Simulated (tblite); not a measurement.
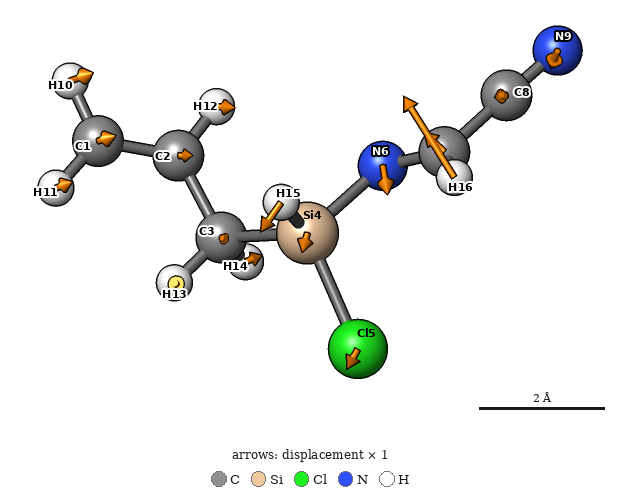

A relaxation of C5H7ClN2Si. The starting structure is drawn; orange arrows show the displacements, at their true length. The two geometries are superimposed by the best rigid fit.

A ball-and-stick model, seen at a tilt.

Computed with tblite 0.8.0, GFN2-xTB geometry optimisation, gas phase. 

> Atoms of which element are displaced furthest, and by how much?

Hydrogen: up to 1.58 Å, against 0.58 Å for nitrogen.

> What did the optimiser do to the structure, and how much energy did it gain?

The energy falls by 37.6 kJ/mol in 139 geometry steps. The atom that moves furthest after the best rigid fit is an H atom (1.58 Å). Largest moves by element: H 1.58 Å, N 0.58 Å, C 0.49 Å, Cl 0.40 Å, Si 0.37 Å. Some distances before and after: C–Si 1.850 → 1.910 Å, Cl–Si 2.051 → 2.013 Å, C–N 1.290 → 1.255 Å, H–Si 1.493 → 1.462 Å. Bond angles that change, for instance: Si–N–C 115.4° → 136.3°, N–Si–H 107.7° → 117.6°, Cl–Si–N 109.8° → 103.4°. Among other motions, groups turn about N–Si by about 65°. The run took 3.3 s on 1 thread of Intel(R) Xeon(R) Processor @ 2.70GHz, with other jobs on the host.
